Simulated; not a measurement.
**Run report: WH₂ClOF₃, molecular dynamics (part 1 of 4)**

WH₂ClOF₃, computed with RHF/def2-SVP.

It belongs to a series of runs on one base structure; here: dynamics from the start. Figures and captions count atoms from 1; the log counts them from 0 in places.

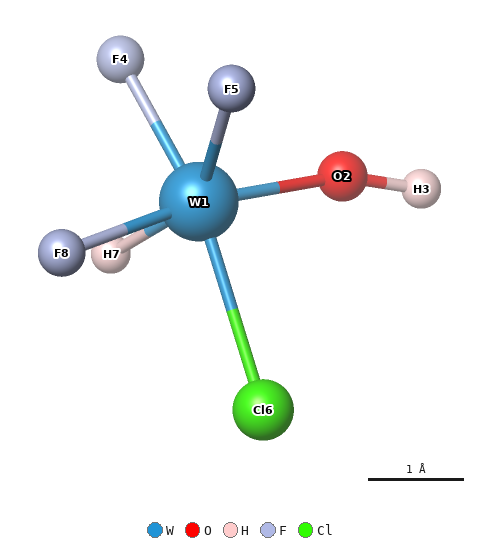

Figure 1. The structure as given in the input (ball-and-stick view, seen at a tilt; atoms are numbered from 1 in the order of the input). Sticks mark near contacts. Bond lengths as drawn: Cl–W 2.31 Å, F–W 1.84 to 1.87 Å, H–O 0.95 Å, H–W 1.68 Å and O–W 1.80 Å.

Input file:
```yaml
crystal:
  periodic: [false, false, false]
  atoms:
    - { symbol: W, position_ang: [-0.123315, 0.088627, 0.022567] }
    - { symbol: O, position_ang: [-0.314094, -0.015429, 1.812501] }
    - { symbol: H, position_ang: [-0.678401, -0.124288, 2.678451] }
    - { symbol: F, position_ang: [1.719044, -0.162716, 0.120166] }
    - { symbol: F, position_ang: [0.378194, 1.889396, -0.094991] }
    - { symbol: Cl, position_ang: [-2.367287, -0.428554, -0.126886] }
    - { symbol: H, position_ang: [0.150747, -1.546907, -0.22828] }
    - { symbol: F, position_ang: [-0.214388, 0.14847, -1.816428] }
basis:
  gaussian: { orbitals: def2-SVP }
hamiltonian:
  xc: hf
md:
  timestep: 0.5
  n_steps: 250
  ensemble: nve_milne
  temperature: 300.0
  initial_velocities: maxwell_boltzmann
  seed: 812889
```

Hardware: 2 threads of AMD EPYC (Zen 3), 192 GiB of memory available, shared host.

Command:
```bash
dft run input.yaml --threads 2 --pin off --max-ram 3072MiB --backend cpu --events-out ev --progress --plain --runs-dir out
```

Output:
```
Engine: dft, x86_64-unknown-linux-gnu
Functional definition: HF
  exchange = exact_x
  correlation = 0
1193 factors; integrals over basis functions are off by at most 3.0e-4 eV
mean field evaluation 1: about -24477.6420 eV, gradient 6.9e1 eV
mean field evaluation 2: about -24477.8759 eV, gradient 7.0e1 eV
mean field evaluation 4: about -24487.1498 eV, gradient 4.4e0 eV
mean field evaluation 8: about -24487.2615 eV, gradient 7.6e-1 eV
mean field evaluation 16: about -24487.2652 eV, gradient 2.4e-5 eV
mean field -24487.26518871 eV, -899.8903976207 hartree, gradient 2.4e-5 eV, S^2 0.000000; 0 other end points of the search recorded, 0 dependent functions left out
the calculation of the forces begins
reference -24487.26518871 eV, -899.8903976207 hartree; 34, 34 occupied and 82, 82 virtual orbitals, 1193 factors
md step     0: t =     0.00 fs  T =   300.0 K  F+E_penalty+E_count = -24487.26518871 eV  E_kin = 0.232668 eV  conserved = -24487.03252071 eV  (44 SCF iters)
these checks for a lower state are left out or cut short: starts, cluster_reference, orbital_swaps, neighbouring_geometries, increment
1193 factors; integrals over basis functions are off by at most 3.1e-4 eV
mean field -24487.26332482 eV, -899.8903291237 hartree, gradient 2.2e-5 eV, S^2 0.000000; 0 other end points of the search recorded, 0 dependent functions left out
the calculation of the forces begins
reference -24487.26332482 eV, -899.8903291237 hartree; 34, 34 occupied and 82, 82 virtual orbitals, 1193 factors
md step     1: t =     0.50 fs  T =   297.6 K  F+E_penalty+E_count = -24487.26332482 eV  E_kin = 0.230832 eV  conserved = -24487.03249331 eV  (45 SCF iters)
[... from here on the SCF iterations and repeated set-up lines of each step are left out, up to the last step ...]
md step     2: t =     1.00 fs  T =   291.4 K  F+E_penalty+E_count = -24487.25851723 eV  E_kin = 0.225998 eV  conserved = -24487.03251923 eV  (46 SCF iters)
md step     3: t =     1.50 fs  T =   282.6 K  F+E_penalty+E_count = -24487.25171018 eV  E_kin = 0.219182 eV  conserved = -24487.03252815 eV  (46 SCF iters)
md step     4: t =     2.00 fs  T =   272.5 K  F+E_penalty+E_count = -24487.24386334 eV  E_kin = 0.211339 eV  conserved = -24487.03252403 eV  (47 SCF iters)
md step     5: t =     2.50 fs  T =   261.7 K  F+E_penalty+E_count = -24487.23549001 eV  E_kin = 0.202966 eV  conserved = -24487.03252405 eV  (47 SCF iters)
md step     6: t =     3.00 fs  T =   250.1 K  F+E_penalty+E_count = -24487.22649734 eV  E_kin = 0.193978 eV  conserved = -24487.03251903 eV  (46 SCF iters)
md step     7: t =     3.50 fs  T =   237.1 K  F+E_penalty+E_count = -24487.21644745 eV  E_kin = 0.183921 eV  conserved = -24487.03252607 eV  (47 SCF iters)
md step     8: t =     4.00 fs  T =   222.5 K  F+E_penalty+E_count = -24487.20505693 eV  E_kin = 0.172531 eV  conserved = -24487.03252595 eV  (47 SCF iters)
md step     9: t =     4.50 fs  T =   206.3 K  F+E_penalty+E_count = -24487.19252077 eV  E_kin = 0.160005 eV  conserved = -24487.03251576 eV  (45 SCF iters)
md step    10: t =     5.00 fs  T =   189.5 K  F+E_penalty+E_count = -24487.17953136 eV  E_kin = 0.147006 eV  conserved = -24487.03252542 eV  (46 SCF iters)
md step    11: t =     5.50 fs  T =   173.4 K  F+E_penalty+E_count = -24487.16698245 eV  E_kin = 0.134457 eV  conserved = -24487.03252560 eV  (46 SCF iters)
md step    12: t =     6.00 fs  T =   158.7 K  F+E_penalty+E_count = -24487.15558190 eV  E_kin = 0.123059 eV  conserved = -24487.03252324 eV  (46 SCF iters)
md step    13: t =     6.50 fs  T =   145.8 K  F+E_penalty+E_count = -24487.14559230 eV  E_kin = 0.113072 eV  conserved = -24487.03252075 eV  (45 SCF iters)
md step    14: t =     7.00 fs  T =   134.4 K  F+E_penalty+E_count = -24487.13677663 eV  E_kin = 0.104255 eV  conserved = -24487.03252156 eV  (45 SCF iters)
md step    15: t =     7.50 fs  T =   123.9 K  F+E_penalty+E_count = -24487.12865021 eV  E_kin = 0.096121 eV  conserved = -24487.03252926 eV  (44 SCF iters)
md step    16: t =     8.00 fs  T =   113.9 K  F+E_penalty+E_count = -24487.12087626 eV  E_kin = 0.088359 eV  conserved = -24487.03251700 eV  (44 SCF iters)
md step    17: t =     8.50 fs  T =   104.6 K  F+E_penalty+E_count = -24487.11360568 eV  E_kin = 0.081085 eV  conserved = -24487.03252027 eV  (44 SCF iters)
md step    18: t =     9.00 fs  T =    96.8 K  F+E_penalty+E_count = -24487.10757466 eV  E_kin = 0.075045 eV  conserved = -24487.03252946 eV  (45 SCF iters)
md step    19: t =     9.50 fs  T =    91.9 K  F+E_penalty+E_count = -24487.10380077 eV  E_kin = 0.071279 eV  conserved = -24487.03252199 eV  (70 SCF iters)
md step    20: t =    10.00 fs  T =    91.0 K  F+E_penalty+E_count = -24487.10307182 eV  E_kin = 0.070548 eV  conserved = -24487.03252341 eV  (45 SCF iters)
md step    21: t =    10.50 fs  T =    94.1 K  F+E_penalty+E_count = -24487.10548668 eV  E_kin = 0.072965 eV  conserved = -24487.03252206 eV  (46 SCF iters)
md step    22: t =    11.00 fs  T =   100.4 K  F+E_penalty+E_count = -24487.11039444 eV  E_kin = 0.077867 eV  conserved = -24487.03252730 eV  (46 SCF iters)
md step    23: t =    11.50 fs  T =   108.6 K  F+E_penalty+E_count = -24487.11678726 eV  E_kin = 0.084264 eV  conserved = -24487.03252303 eV  (46 SCF iters)
md step    24: t =    12.00 fs  T =   117.7 K  F+E_penalty+E_count = -24487.12380244 eV  E_kin = 0.091287 eV  conserved = -24487.03251557 eV  (45 SCF iters)
md step    25: t =    12.50 fs  T =   127.1 K  F+E_penalty+E_count = -24487.13107178 eV  E_kin = 0.098545 eV  conserved = -24487.03252713 eV  (46 SCF iters)
md step    26: t =    13.00 fs  T =   136.9 K  F+E_penalty+E_count = -24487.13869670 eV  E_kin = 0.106173 eV  conserved = -24487.03252338 eV  (46 SCF iters)
md step    27: t =    13.50 fs  T =   147.5 K  F+E_penalty+E_count = -24487.14694865 eV  E_kin = 0.114428 eV  conserved = -24487.03252111 eV  (46 SCF iters)
md step    28: t =    14.00 fs  T =   159.1 K  F+E_penalty+E_count = -24487.15590713 eV  E_kin = 0.123385 eV  conserved = -24487.03252239 eV  (45 SCF iters)
md step    29: t =    14.50 fs  T =   171.1 K  F+E_penalty+E_count = -24487.16520198 eV  E_kin = 0.132678 eV  conserved = -24487.03252351 eV  (46 SCF iters)
md step    30: t =    15.00 fs  T =   182.5 K  F+E_penalty+E_count = -24487.17405674 eV  E_kin = 0.141529 eV  conserved = -24487.03252766 eV  (45 SCF iters)
md step    31: t =    15.50 fs  T =   192.2 K  F+E_penalty+E_count = -24487.18155741 eV  E_kin = 0.149042 eV  conserved = -24487.03251563 eV  (45 SCF iters)
md step    32: t =    16.00 fs  T =   199.2 K  F+E_penalty+E_count = -24487.18704436 eV  E_kin = 0.154522 eV  conserved = -24487.03252267 eV  (45 SCF iters)
md step    33: t =    16.50 fs  T =   203.6 K  F+E_penalty+E_count = -24487.19045207 eV  E_kin = 0.157923 eV  conserved = -24487.03252911 eV  (46 SCF iters)
md step    34: t =    17.00 fs  T =   206.1 K  F+E_penalty+E_count = -24487.19232813 eV  E_kin = 0.159809 eV  conserved = -24487.03251877 eV  (45 SCF iters)
md step    35: t =    17.50 fs  T =   207.6 K  F+E_penalty+E_count = -24487.19352146 eV  E_kin = 0.160998 eV  conserved = -24487.03252395 eV  (45 SCF iters)
md step    36: t =    18.00 fs  T =   209.0 K  F+E_penalty+E_count = -24487.19463527 eV  E_kin = 0.162111 eV  conserved = -24487.03252427 eV  (46 SCF iters)
md step    37: t =    18.50 fs  T =   210.3 K  F+E_penalty+E_count = -24487.19562736 eV  E_kin = 0.163100 eV  conserved = -24487.03252767 eV  (47 SCF iters)
md step    38: t =    19.00 fs  T =   210.6 K  F+E_penalty+E_count = -24487.19585007 eV  E_kin = 0.163328 eV  conserved = -24487.03252212 eV  (47 SCF iters)
md step    39: t =    19.50 fs  T =   208.8 K  F+E_penalty+E_count = -24487.19443587 eV  E_kin = 0.161920 eV  conserved = -24487.03251617 eV  (47 SCF iters)
md step    40: t =    20.00 fs  T =   204.1 K  F+E_penalty+E_count = -24487.19083468 eV  E_kin = 0.158304 eV  conserved = -24487.03253030 eV  (48 SCF iters)
md step    41: t =    20.50 fs  T =   196.8 K  F+E_penalty+E_count = -24487.18511620 eV  E_kin = 0.152594 eV  conserved = -24487.03252177 eV  (47 SCF iters)
md step    42: t =    21.00 fs  T =   187.5 K  F+E_penalty+E_count = -24487.17790626 eV  E_kin = 0.145389 eV  conserved = -24487.03251739 eV  (48 SCF iters)
md step    43: t =    21.50 fs  T =   177.3 K  F+E_penalty+E_count = -24487.17006183 eV  E_kin = 0.137535 eV  conserved = -24487.03252640 eV  (48 SCF iters)
md step    44: t =    22.00 fs  T =   167.3 K  F+E_penalty+E_count = -24487.16225459 eV  E_kin = 0.129729 eV  conserved = -24487.03252529 eV  (47 SCF iters)
md step    45: t =    22.50 fs  T =   157.6 K  F+E_penalty+E_count = -24487.15473924 eV  E_kin = 0.122216 eV  conserved = -24487.03252325 eV  (47 SCF iters)
md step    46: t =    23.00 fs  T =   148.1 K  F+E_penalty+E_count = -24487.14734025 eV  E_kin = 0.114823 eV  conserved = -24487.03251756 eV  (47 SCF iters)
md step    47: t =    23.50 fs  T =   138.2 K  F+E_penalty+E_count = -24487.13968147 eV  E_kin = 0.107155 eV  conserved = -24487.03252662 eV  (47 SCF iters)
md step    48: t =    24.00 fs  T =   127.7 K  F+E_penalty+E_count = -24487.13157809 eV  E_kin = 0.099052 eV  conserved = -24487.03252623 eV  (47 SCF iters)
md step    49: t =    24.50 fs  T =   117.1 K  F+E_penalty+E_count = -24487.12331474 eV  E_kin = 0.090799 eV  conserved = -24487.03251554 eV  (46 SCF iters)
md step    50: t =    25.00 fs  T =   107.2 K  F+E_penalty+E_count = -24487.11567131 eV  E_kin = 0.083145 eV  conserved = -24487.03252637 eV  (70 SCF iters)
md step    51: t =    25.50 fs  T =    99.4 K  F+E_penalty+E_count = -24487.10958725 eV  E_kin = 0.077061 eV  conserved = -24487.03252615 eV  (46 SCF iters)
md step    52: t =    26.00 fs  T =    94.3 K  F+E_penalty+E_count = -24487.10565982 eV  E_kin = 0.073136 eV  conserved = -24487.03252367 eV  (45 SCF iters)
md step    53: t =    26.50 fs  T =    91.9 K  F+E_penalty+E_count = -24487.10381215 eV  E_kin = 0.071290 eV  conserved = -24487.03252236 eV  (46 SCF iters)
md step    54: t =    27.00 fs  T =    91.3 K  F+E_penalty+E_count = -24487.10332512 eV  E_kin = 0.070803 eV  conserved = -24487.03252164 eV  (46 SCF iters)
md step    55: t =    27.50 fs  T =    91.2 K  F+E_penalty+E_count = -24487.10328954 eV  E_kin = 0.070761 eV  conserved = -24487.03252839 eV  (46 SCF iters)
md step    56: t =    28.00 fs  T =    91.0 K  F+E_penalty+E_count = -24487.10311778 eV  E_kin = 0.070599 eV  conserved = -24487.03251894 eV  (46 SCF iters)
md step    57: t =    28.50 fs  T =    90.6 K  F+E_penalty+E_count = -24487.10281656 eV  E_kin = 0.070296 eV  conserved = -24487.03252061 eV  (46 SCF iters)
md step    58: t =    29.00 fs  T =    90.8 K  F+E_penalty+E_count = -24487.10291540 eV  E_kin = 0.070389 eV  conserved = -24487.03252640 eV  (46 SCF iters)
md step    59: t =    29.50 fs  T =    92.3 K  F+E_penalty+E_count = -24487.10410798 eV  E_kin = 0.071584 eV  conserved = -24487.03252379 eV  (47 SCF iters)
md step    60: t =    30.00 fs  T =    95.9 K  F+E_penalty+E_count = -24487.10688571 eV  E_kin = 0.074362 eV  conserved = -24487.03252394 eV  (46 SCF iters)
md step    61: t =    30.50 fs  T =   101.6 K  F+E_penalty+E_count = -24487.11127962 eV  E_kin = 0.078761 eV  conserved = -24487.03251836 eV  (46 SCF iters)
md step    62: t =    31.00 fs  T =   108.7 K  F+E_penalty+E_count = -24487.11686014 eV  E_kin = 0.084331 eV  conserved = -24487.03252889 eV  (46 SCF iters)
md step    63: t =    31.50 fs  T =   116.7 K  F+E_penalty+E_count = -24487.12300867 eV  E_kin = 0.090484 eV  conserved = -24487.03252487 eV  (44 SCF iters)
md step    64: t =    32.00 fs  T =   124.7 K  F+E_penalty+E_count = -24487.12926008 eV  E_kin = 0.096747 eV  conserved = -24487.03251338 eV  (43 SCF iters)
md step    65: t =    32.50 fs  T =   132.9 K  F+E_penalty+E_count = -24487.13559322 eV  E_kin = 0.103063 eV  conserved = -24487.03253010 eV  (44 SCF iters)
md step    66: t =    33.00 fs  T =   141.7 K  F+E_penalty+E_count = -24487.14242307 eV  E_kin = 0.109898 eV  conserved = -24487.03252523 eV  (44 SCF iters)
md step    67: t =    33.50 fs  T =   151.8 K  F+E_penalty+E_count = -24487.15026529 eV  E_kin = 0.117745 eV  conserved = -24487.03251984 eV  (46 SCF iters)
md step    68: t =    34.00 fs  T =   163.4 K  F+E_penalty+E_count = -24487.15927145 eV  E_kin = 0.126745 eV  conserved = -24487.03252596 eV  (46 SCF iters)
md step    69: t =    34.50 fs  T =   175.8 K  F+E_penalty+E_count = -24487.16890546 eV  E_kin = 0.136382 eV  conserved = -24487.03252353 eV  (46 SCF iters)
md step    70: t =    35.00 fs  T =   187.7 K  F+E_penalty+E_count = -24487.17808969 eV  E_kin = 0.145563 eV  conserved = -24487.03252676 eV  (46 SCF iters)
md step    71: t =    35.50 fs  T =   197.5 K  F+E_penalty+E_count = -24487.18568304 eV  E_kin = 0.153164 eV  conserved = -24487.03251947 eV  (45 SCF iters)
md step    72: t =    36.00 fs  T =   204.3 K  F+E_penalty+E_count = -24487.19098911 eV  E_kin = 0.158468 eV  conserved = -24487.03252101 eV  (46 SCF iters)
md step    73: t =    36.50 fs  T =   208.2 K  F+E_penalty+E_count = -24487.19401664 eV  E_kin = 0.161489 eV  conserved = -24487.03252716 eV  (46 SCF iters)
md step    74: t =    37.00 fs  T =   209.9 K  F+E_penalty+E_count = -24487.19533255 eV  E_kin = 0.162810 eV  conserved = -24487.03252275 eV  (46 SCF iters)
md step    75: t =    37.50 fs  T =   210.4 K  F+E_penalty+E_count = -24487.19569009 eV  E_kin = 0.163168 eV  conserved = -24487.03252217 eV  (46 SCF iters)
md step    76: t =    38.00 fs  T =   210.3 K  F+E_penalty+E_count = -24487.19559934 eV  E_kin = 0.163078 eV  conserved = -24487.03252175 eV  (46 SCF iters)
md step    77: t =    38.50 fs  T =   209.6 K  F+E_penalty+E_count = -24487.19508125 eV  E_kin = 0.162551 eV  conserved = -24487.03253007 eV  (46 SCF iters)
md step    78: t =    39.00 fs  T =   207.9 K  F+E_penalty+E_count = -24487.19372585 eV  E_kin = 0.161204 eV  conserved = -24487.03252194 eV  (46 SCF iters)
md step    79: t =    39.50 fs  T =   204.3 K  F+E_penalty+E_count = -24487.19095896 eV  E_kin = 0.158444 eV  conserved = -24487.03251516 eV  (46 SCF iters)
md step    80: t =    40.00 fs  T =   198.5 K  F+E_penalty+E_count = -24487.18645582 eV  E_kin = 0.153923 eV  conserved = -24487.03253280 eV  (46 SCF iters)
md step    81: t =    40.50 fs  T =   190.7 K  F+E_penalty+E_count = -24487.18043099 eV  E_kin = 0.147908 eV  conserved = -24487.03252329 eV  (70 SCF iters)
md step    82: t =    41.00 fs  T =   181.9 K  F+E_penalty+E_count = -24487.17361074 eV  E_kin = 0.141093 eV  conserved = -24487.03251774 eV  (46 SCF iters)
md step    83: t =    41.50 fs  T =   173.2 K  F+E_penalty+E_count = -24487.16686767 eV  E_kin = 0.134339 eV  conserved = -24487.03252878 eV  (46 SCF iters)
md step    84: t =    42.00 fs  T =   165.3 K  F+E_penalty+E_count = -24487.16069084 eV  E_kin = 0.128164 eV  conserved = -24487.03252713 eV  (45 SCF iters)
md step    85: t =    42.50 fs  T =   157.8 K  F+E_penalty+E_count = -24487.15492165 eV  E_kin = 0.122397 eV  conserved = -24487.03252417 eV  (45 SCF iters)
md step    86: t =    43.00 fs  T =   150.1 K  F+E_penalty+E_count = -24487.14890352 eV  E_kin = 0.116384 eV  conserved = -24487.03251930 eV  (45 SCF iters)
md step    87: t =    43.50 fs  T =   141.1 K  F+E_penalty+E_count = -24487.14196478 eV  E_kin = 0.109438 eV  conserved = -24487.03252664 eV  (46 SCF iters)
md step    88: t =    44.00 fs  T =   130.8 K  F+E_penalty+E_count = -24487.13393782 eV  E_kin = 0.101412 eV  conserved = -24487.03252571 eV  (45 SCF iters)
md step    89: t =    44.50 fs  T =   119.7 K  F+E_penalty+E_count = -24487.12533271 eV  E_kin = 0.092815 eV  conserved = -24487.03251791 eV  (45 SCF iters)
md step    90: t =    45.00 fs  T =   109.1 K  F+E_penalty+E_count = -24487.11715347 eV  E_kin = 0.084627 eV  conserved = -24487.03252608 eV  (46 SCF iters)
md step    91: t =    45.50 fs  T =   100.5 K  F+E_penalty+E_count = -24487.11045830 eV  E_kin = 0.077933 eV  conserved = -24487.03252486 eV  (46 SCF iters)
md step    92: t =    46.00 fs  T =    94.7 K  F+E_penalty+E_count = -24487.10593804 eV  E_kin = 0.073413 eV  conserved = -24487.03252539 eV  (45 SCF iters)
md step    93: t =    46.50 fs  T =    91.8 K  F+E_penalty+E_count = -24487.10371140 eV  E_kin = 0.071189 eV  conserved = -24487.03252259 eV  (45 SCF iters)
md step    94: t =    47.00 fs  T =    91.4 K  F+E_penalty+E_count = -24487.10337284 eV  E_kin = 0.070852 eV  conserved = -24487.03252118 eV  (45 SCF iters)
md step    95: t =    47.50 fs  T =    92.6 K  F+E_penalty+E_count = -24487.10433053 eV  E_kin = 0.071801 eV  conserved = -24487.03252959 eV  (45 SCF iters)
md step    96: t =    48.00 fs  T =    95.0 K  F+E_penalty+E_count = -24487.10620287 eV  E_kin = 0.073682 eV  conserved = -24487.03252040 eV  (45 SCF iters)
md step    97: t =    48.50 fs  T =    98.7 K  F+E_penalty+E_count = -24487.10906147 eV  E_kin = 0.076539 eV  conserved = -24487.03252265 eV  (45 SCF iters)
md step    98: t =    49.00 fs  T =   104.2 K  F+E_penalty+E_count = -24487.11335283 eV  E_kin = 0.080826 eV  conserved = -24487.03252723 eV  (45 SCF iters)
md step    99: t =    49.50 fs  T =   112.1 K  F+E_penalty+E_count = -24487.11946857 eV  E_kin = 0.086944 eV  conserved = -24487.03252489 eV  (46 SCF iters)
md step   100: t =    50.00 fs  T =   122.2 K  F+E_penalty+E_count = -24487.12731355 eV  E_kin = 0.094786 eV  conserved = -24487.03252793 eV  (45 SCF iters)
md step   101: t =    50.50 fs  T =   133.6 K  F+E_penalty+E_count = -24487.13613292 eV  E_kin = 0.103616 eV  conserved = -24487.03251713 eV  (45 SCF iters)
md step   102: t =    51.00 fs  T =   144.7 K  F+E_penalty+E_count = -24487.14478642 eV  E_kin = 0.112259 eV  conserved = -24487.03252701 eV  (45 SCF iters)
md step   103: t =    51.50 fs  T =   154.5 K  F+E_penalty+E_count = -24487.15231487 eV  E_kin = 0.119786 eV  conserved = -24487.03252910 eV  (45 SCF iters)
md step   104: t =    52.00 fs  T =   162.3 K  F+E_penalty+E_count = -24487.15836376 eV  E_kin = 0.125851 eV  conserved = -24487.03251278 eV  (43 SCF iters)
md step   105: t =    52.50 fs  T =   168.6 K  F+E_penalty+E_count = -24487.16327158 eV  E_kin = 0.130745 eV  conserved = -24487.03252629 eV  (43 SCF iters)
md step   106: t =    53.00 fs  T =   174.4 K  F+E_penalty+E_count = -24487.16777666 eV  E_kin = 0.135247 eV  conserved = -24487.03252979 eV  (43 SCF iters)
md step   107: t =    53.50 fs  T =   180.6 K  F+E_penalty+E_count = -24487.17256594 eV  E_kin = 0.140046 eV  conserved = -24487.03251976 eV  (44 SCF iters)
md step   108: t =    54.00 fs  T =   187.5 K  F+E_penalty+E_count = -24487.17790745 eV  E_kin = 0.145386 eV  conserved = -24487.03252129 eV  (43 SCF iters)
md step   109: t =    54.50 fs  T =   194.6 K  F+E_penalty+E_count = -24487.18348639 eV  E_kin = 0.150959 eV  conserved = -24487.03252720 eV  (44 SCF iters)
md step   110: t =    55.00 fs  T =   201.2 K  F+E_penalty+E_count = -24487.18858098 eV  E_kin = 0.156055 eV  conserved = -24487.03252583 eV  (44 SCF iters)
md step   111: t =    55.50 fs  T =   206.2 K  F+E_penalty+E_count = -24487.19242957 eV  E_kin = 0.159914 eV  conserved = -24487.03251570 eV  (44 SCF iters)
md step   112: t =    56.00 fs  T =   209.0 K  F+E_penalty+E_count = -24487.19461894 eV  E_kin = 0.162094 eV  conserved = -24487.03252502 eV  (44 SCF iters)
md step   113: t =    56.50 fs  T =   209.9 K  F+E_penalty+E_count = -24487.19529750 eV  E_kin = 0.162771 eV  conserved = -24487.03252614 eV  (70 SCF iters)
md step   114: t =    57.00 fs  T =   209.5 K  F+E_penalty+E_count = -24487.19501677 eV  E_kin = 0.162497 eV  conserved = -24487.03251927 eV  (45 SCF iters)
md step   115: t =    57.50 fs  T =   208.6 K  F+E_penalty+E_count = -24487.19432297 eV  E_kin = 0.161796 eV  conserved = -24487.03252661 eV  (45 SCF iters)
md step   116: t =    58.00 fs  T =   207.3 K  F+E_penalty+E_count = -24487.19331913 eV  E_kin = 0.160799 eV  conserved = -24487.03252035 eV  (45 SCF iters)
md step   117: t =    58.50 fs  T =   205.1 K  F+E_penalty+E_count = -24487.19155516 eV  E_kin = 0.159030 eV  conserved = -24487.03252557 eV  (45 SCF iters)
```

Timing: the run behind this (8 atoms in its input) took 8.2 min of wall time on 2 threads of AMD EPYC 7R43 (Zen 3). The machine was shared, and the program was a development build.
